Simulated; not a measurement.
## Run report: C3H6S, geometry relaxation (part 2 of 2)

Continued. System: C3H6S. Method: RKS PBE0-D4/6-31G. It belongs to a series of runs on one base structure; here: end point B relaxed.

Geometry of the input (Å):
```
C  -0.5199  0.9799  0.0556
C  -0.2195  -0.4052  0.4238
C  0.9246  -0.8787  -0.4089
S  0.9001  -2.1334  -1.4871
H  -0.8663  1.0806  -1.0252
H  -1.3958  1.4068  0.6582
H  0.3139  1.6959  0.1899
H  0.2456  -3.1742  -2.1138
H  0.0842  -0.4197  1.5211
H  1.9117  -0.3435  -0.2143
```

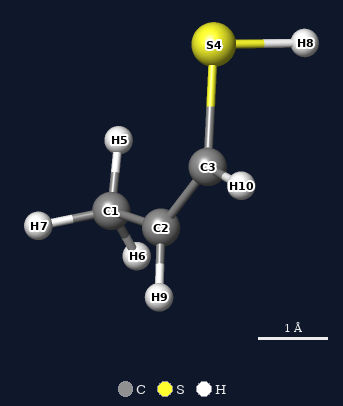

*The geometry at step 15 of the log (ball-and-stick view, seen at a tilt; atoms are numbered from 1 in the order of the input).*

**Trajectory as extended XYZ, continued**
```
10
Properties=species:S:1:pos:R:3:forces:R:3 step=6 energy=-14032.93496
C    -0.7167    0.9250   -0.0578    1.0015  -0.1119   0.0273
C     0.1329   -0.2085    0.4544    0.4177   0.4775  -0.4418
C     0.9817   -1.0345   -0.1841    0.6097  -0.2891  -0.0250
S     1.1439   -1.8768   -1.8418   -0.7699   0.3303  -0.1520
H    -1.0335    0.8446   -1.0866   -0.3213  -0.2722  -0.3469
H    -1.5106    1.2704    0.5866   -0.5213  -0.2389   0.2517
H     0.0460    1.7337   -0.0394   -0.4504   0.0700  -0.1385
H    -0.0558   -2.6018   -2.0066    0.4611   0.6581   0.4282
H     0.4259   -0.0793    1.5001    0.0411   0.2207  -0.0358
H     1.9648   -1.1642    0.2744   -0.4682  -0.8446   0.4328
10
Properties=species:S:1:pos:R:3:forces:R:3 step=7 energy=-14033.38223
C    -0.6950    0.9183   -0.0791    0.2086   0.1755  -0.1161
C     0.2105   -0.1562    0.4319    0.3833  -0.0499  -0.1881
C     1.0239   -1.0359   -0.1784    0.4152  -0.2814   0.0704
S     1.1071   -1.7776   -1.8930   -0.3425   0.5556   0.1554
H    -1.0526    0.7907   -1.1048   -0.0259  -0.1860   0.0941
H    -1.5249    1.2004    0.5876    0.1288  -0.3834  -0.1460
H    -0.0091    1.7881   -0.0840   -0.3819   0.0976  -0.1532
H    -0.0617   -2.5275   -1.9347    0.1541   0.3134   0.2699
H     0.4491   -0.0556    1.4938    0.0702   0.2059  -0.0182
H     1.9311   -1.3361    0.3599   -0.6100  -0.4473   0.0318
10
Properties=species:S:1:pos:R:3:forces:R:3 step=8 energy=-14033.68495
C    -0.6597    0.9001   -0.1107    0.1794   0.1648  -0.0438
C     0.2857   -0.1325    0.4294   -0.6772   1.1775   0.6712
C     1.0344   -1.0464   -0.1483    1.2977  -1.2525  -0.5936
S     1.0469   -1.6070   -1.9248   -0.2779   0.2953   0.3216
H    -1.0468    0.7046   -1.1158    0.1641  -0.1548   0.0577
H    -1.5085    1.1041    0.5581    0.1400  -0.2134  -0.0439
H    -0.0720    1.8407   -0.1520   -0.3047  -0.1729  -0.1008
H    -0.0600   -2.4356   -1.8589    0.1269   0.1130   0.0378
H     0.5036   -0.0169    1.4951   -0.0542   0.1310  -0.0119
H     1.8550   -1.5026    0.4273   -0.5941  -0.0879  -0.2941
10
Properties=species:S:1:pos:R:3:forces:R:3 step=9 energy=-14033.81338
C    -0.6275    0.8608   -0.1364    0.0617   0.1395   0.0556
C     0.3515   -0.1017    0.4733   -0.0564   0.3564   0.1832
C     1.0743   -1.0649   -0.1015    0.0690  -0.1248  -0.2505
S     0.9722   -1.5093   -1.9038   -0.0022   0.0130   0.2727
H    -0.9355    0.5831   -1.1490    0.1354  -0.0564   0.0485
H    -1.5335    0.9904    0.4755    0.1695  -0.1739  -0.0101
H    -0.1577    1.8635   -0.1894   -0.1095  -0.2895  -0.0286
H    -0.1808   -2.2767   -1.8714    0.1535   0.0950   0.1117
H     0.5632    0.0491    1.5361   -0.0734   0.0854  -0.0578
H     1.8523   -1.5857    0.4660   -0.3475  -0.0447  -0.3248
10
Properties=species:S:1:pos:R:3:forces:R:3 step=11 energy=-14033.85882
C    -0.6078    0.8596   -0.1421    0.0101   0.1289  -0.0235
C     0.3875   -0.0585    0.4836    0.0579  -0.1017  -0.0009
C     1.0613   -1.0503   -0.1072    0.1219  -0.0683   0.0711
S     0.9409   -1.4611   -1.9027   -0.0364   0.0001   0.1062
H    -0.8514    0.5557   -1.1636    0.0284   0.0266   0.0276
H    -1.5324    0.8969    0.4473    0.0162  -0.0068  -0.0157
H    -0.2116    1.8867   -0.1801   -0.0590  -0.1005   0.0194
H    -0.1820   -2.2571   -1.8194    0.0298  -0.0285  -0.0281
H     0.5880    0.0932    1.5461   -0.0013   0.0273  -0.0218
H     1.7861   -1.6566    0.4373   -0.1674   0.1229  -0.1342
10
Properties=species:S:1:pos:R:3:forces:R:3 step=12 energy=-14033.86508
C    -0.6020    0.8765   -0.1378   -0.0626  -0.0101  -0.0109
C     0.3853   -0.0547    0.4851    0.0263   0.0769  -0.0790
C     1.0507   -1.0452   -0.1140    0.0553  -0.1545   0.0033
S     0.9103   -1.4572   -1.9059   -0.0761  -0.0151   0.0274
H    -0.8232    0.5955   -1.1717    0.0261   0.0166   0.0584
H    -1.5376    0.8846    0.4357    0.0009   0.0199  -0.0303
H    -0.2211    1.9075   -0.1425   -0.0006  -0.0562   0.0428
H    -0.1511   -2.3397   -1.8139    0.1089   0.0478   0.0220
H     0.5907    0.0956    1.5458    0.0208   0.0258   0.0062
H     1.7766   -1.6544    0.4184   -0.0990   0.0489  -0.0399
10
Properties=species:S:1:pos:R:3:forces:R:3 step=13 energy=-14033.86739
C    -0.5960    0.9054   -0.1285   -0.1144  -0.0881  -0.0197
C     0.3835   -0.0441    0.4824   -0.0461   0.2108  -0.0975
C     1.0169   -1.0477   -0.1261    0.0956  -0.1139  -0.0898
S     0.8591   -1.4352   -1.9186   -0.4199  -0.3888   0.0415
H    -0.7880    0.6588   -1.1786    0.0091   0.0237   0.1150
H    -1.5463    0.8737    0.4237    0.0394   0.0460  -0.0672
H    -0.2329    1.9408   -0.0819    0.0219  -0.0533   0.0462
H    -0.0672   -2.4861   -1.7985    0.4158   0.4126  -0.0370
H     0.6076    0.1098    1.5380    0.0286  -0.0091   0.0332
H     1.7419   -1.6669    0.3873   -0.0298  -0.0400   0.0753
10
Properties=species:S:1:pos:R:3:forces:R:3 step=14 energy=-14033.87796
C    -0.5982    0.9090   -0.1259   -0.0590  -0.0209  -0.0095
C     0.3830   -0.0400    0.4793   -0.0110   0.0466  -0.0796
C     1.0128   -1.0474   -0.1311    0.0168  -0.0553  -0.0248
S     0.8459   -1.4332   -1.9230   -0.1969  -0.1580   0.0227
H    -0.7965    0.6623   -1.1730    0.0005   0.0159   0.0582
H    -1.5458    0.8869    0.4297    0.0325   0.0214  -0.0376
H    -0.2266    1.9411   -0.0813    0.0042  -0.0265   0.0246
H    -0.0333   -2.5034   -1.7971    0.2060   0.1869  -0.0092
H     0.6077    0.1080    1.5362    0.0311   0.0007   0.0105
H     1.7296   -1.6748    0.3855   -0.0243  -0.0105   0.0447
10
Properties=species:S:1:pos:R:3:forces:R:3 step=15 energy=-14033.88774
C    -0.6013    0.9260   -0.1174    0.0059   0.0249   0.0058
C     0.3750   -0.0355    0.4737    0.0453  -0.0383  -0.0292
C     0.9851   -1.0539   -0.1410   -0.0137   0.0372  -0.0062
S     0.8092   -1.4196   -1.9349   -0.1458  -0.1423   0.0660
H    -0.8131    0.6873   -1.1619   -0.0100   0.0064  -0.0006
H    -1.5436    0.9166    0.4453    0.0110  -0.0023  -0.0015
H    -0.2144    1.9518   -0.0683   -0.0040  -0.0012  -0.0068
H     0.0688   -2.5838   -1.7986    0.1373   0.1352  -0.0327
H     0.6213    0.1132    1.5266   -0.0125  -0.0190  -0.0065
H     1.6917   -1.6935    0.3757   -0.0134  -0.0006   0.0117
10
Properties=species:S:1:pos:R:3:forces:R:3 step=17 energy=-14033.89813
C    -0.5974    0.9787   -0.0942   -0.0334  -0.1602   0.1708
C     0.3520   -0.0223    0.4827   -0.2092   0.0406  -0.3886
C     0.8890   -1.0624   -0.1551    0.1039  -0.1623  -0.3651
S     0.6739   -1.4085   -1.9627   -0.0069   0.1091   0.3861
H    -0.9108    0.7068   -1.1047    0.0198  -0.0441  -0.0080
H    -1.4874    1.0389    0.5417   -0.0825   0.1100  -0.0168
H    -0.1563    1.9779   -0.1336    0.0655   0.1232   0.0255
H     0.4229   -2.7592   -1.8530    0.0349   0.0681   0.0605
H     0.6175    0.0864    1.5298    0.0299   0.0956   0.1372
H     1.5752   -1.7278    0.3483    0.0779  -0.1799  -0.0017
10
Properties=species:S:1:pos:R:3:forces:R:3 step=18 energy=-14033.90889
C    -0.6081    0.9819   -0.0840    0.0202   0.0306  -0.0564
C     0.3376   -0.0319    0.4664    0.1013  -0.0608   0.0917
C     0.8831   -1.0744   -0.1691   -0.1019   0.0612   0.0493
S     0.6682   -1.3969   -1.9560   -0.0438  -0.0428   0.0223
H    -0.9514    0.6947   -1.0805   -0.0323   0.0554  -0.0486
H    -1.4846    1.0978    0.5666    0.0384  -0.0525   0.0039
H    -0.1381    1.9726   -0.1495    0.0086  -0.0332  -0.0470
H     0.5045   -2.7583   -1.8456    0.0113   0.0089  -0.0332
H     0.6289    0.0944    1.5085   -0.0545  -0.0250   0.0687
H     1.5385   -1.7714    0.3424    0.0526   0.0582  -0.0509
10
Properties=species:S:1:pos:R:3:forces:R:3 step=19 energy=-14033.91139
C    -0.6104    0.9787   -0.0834    0.1538  -0.1096   0.0229
C     0.3222   -0.0428    0.4926   -0.0275   0.0367   0.0423
C     0.8647   -1.0761   -0.1603    0.0283  -0.0379   0.1211
S     0.6489   -1.3674   -1.9506   -0.0684   0.0538  -0.0491
H    -1.0259    0.6485   -1.0389    0.0017  -0.0150  -0.0287
H    -1.4357    1.1819    0.6038   -0.0648   0.0169   0.0618
H    -0.0914    1.9286   -0.2527    0.0139   0.0875  -0.0228
H     0.5913   -2.7368   -1.8761    0.0086  -0.0422  -0.0118
H     0.5879    0.0854    1.5478   -0.0350  -0.1118  -0.1951
H     1.5271   -1.7917    0.3171   -0.0108   0.1216   0.0595
10
Properties=species:S:1:pos:R:3:forces:R:3 step=20 energy=-14033.91308
C    -0.6044    0.9851   -0.0832   -0.0738  -0.0123   0.0008
C     0.3161   -0.0469    0.4824    0.0527   0.0485   0.0599
C     0.8639   -1.0786   -0.1658    0.0620   0.0281   0.0519
S     0.6082   -1.3904   -1.9462    0.0077  -0.0937  -0.0716
H    -0.9830    0.6828   -1.0651   -0.0056   0.0445   0.0289
H    -1.4598    1.1547    0.5848    0.0519  -0.0139  -0.0511
H    -0.0944    1.9537   -0.1979   -0.0225  -0.0944  -0.0017
H     0.5814   -2.7644   -1.8570    0.0088   0.0666  -0.0194
H     0.5832    0.0656    1.5328    0.0378   0.0096   0.0072
H     1.5673   -1.7532    0.3143   -0.1191   0.0169  -0.0049
10
Properties=species:S:1:pos:R:3:forces:R:3 step=21 energy=-14033.91586
C    -0.6055    0.9833   -0.0830    0.0093   0.0027   0.0109
C     0.3246   -0.0396    0.4847   -0.0344   0.0288  -0.0150
C     0.8638   -1.0749   -0.1635    0.0174  -0.0710  -0.0077
S     0.6164   -1.3847   -1.9501    0.0008  -0.0242   0.0220
H    -0.9954    0.6740   -1.0577    0.0056   0.0054   0.0206
H    -1.4522    1.1554    0.5926    0.0156   0.0056  -0.0184
H    -0.0988    1.9492   -0.2142   -0.0145  -0.0144   0.0008
H     0.5930   -2.7577   -1.8684    0.0089   0.0342  -0.0004
H     0.5949    0.0746    1.5341    0.0082   0.0000   0.0070
H     1.5378   -1.7712    0.3248   -0.0168   0.0328  -0.0197
10
Properties=species:S:1:pos:R:3:forces:R:3 step=23 energy=-14033.91616
C    -0.6056    0.9840   -0.0823    0.0057  -0.0042   0.0062
C     0.3220   -0.0410    0.4849   -0.0093   0.0092  -0.0005
C     0.8583   -1.0786   -0.1630    0.0146  -0.0008  -0.0060
S     0.6123   -1.3855   -1.9491   -0.0071   0.0014   0.0073
H    -0.9989    0.6740   -1.0548   -0.0011   0.0016   0.0030
H    -1.4500    1.1612    0.5940    0.0029   0.0033  -0.0039
H    -0.0965    1.9476   -0.2170   -0.0018  -0.0031  -0.0016
H     0.6047   -2.7570   -1.8703    0.0060  -0.0062  -0.0036
H     0.5966    0.0751    1.5333   -0.0006  -0.0053  -0.0003
H     1.5358   -1.7713    0.3235   -0.0092   0.0041  -0.0007
10
Properties=species:S:1:pos:R:3:forces:R:3 step=24 energy=-14033.91646
C    -0.6058    0.9858   -0.0807    0.0072  -0.0038   0.0093
C     0.3178   -0.0426    0.4876   -0.0049   0.0073  -0.0050
C     0.8515   -1.0802   -0.1627    0.0024   0.0027   0.0040
S     0.5987   -1.3858   -1.9474   -0.0068   0.0151  -0.0103
H    -1.0139    0.6695   -1.0453    0.0002  -0.0011   0.0042
H    -1.4405    1.1802    0.6027    0.0035   0.0039  -0.0058
H    -0.0875    1.9420   -0.2334   -0.0059  -0.0051   0.0015
H     0.6382   -2.7570   -1.8783    0.0046  -0.0079   0.0062
H     0.5921    0.0725    1.5365    0.0024  -0.0102  -0.0165
H     1.5279   -1.7758    0.3202   -0.0028  -0.0009   0.0125
10
Properties=species:S:1:pos:R:3:forces:R:3 step=25 energy=-14033.91661
C    -0.6059    0.9880   -0.0788    0.0009   0.0086   0.0016
C     0.3143   -0.0437    0.4885   -0.0001   0.0021  -0.0012
C     0.8438   -1.0825   -0.1634   -0.0090   0.0119   0.0054
S     0.5839   -1.3867   -1.9468    0.0002  -0.0184  -0.0081
H    -1.0280    0.6663   -1.0359    0.0012   0.0017   0.0063
H    -1.4314    1.1980    0.6113    0.0101  -0.0021  -0.0091
H    -0.0801    1.9378   -0.2474   -0.0093  -0.0113   0.0018
H     0.6745   -2.7565   -1.8837   -0.0012   0.0186   0.0004
H     0.5908    0.0693    1.5366    0.0018  -0.0067  -0.0056
H     1.5169   -1.7815    0.3188    0.0054  -0.0044   0.0086
```

**Results in brief**

- outcome: converged
- total energy: −14033.9166 eV
- mean-field energy: −14033.7580 eV
- largest force (length of the vector) at the end: 0.020 eV/Å
- hardware: 1 thread of Arm Neoverse V1, 24 GiB of memory available, shared host
- wall time: 62 s
- peak memory: 0.12 GiB
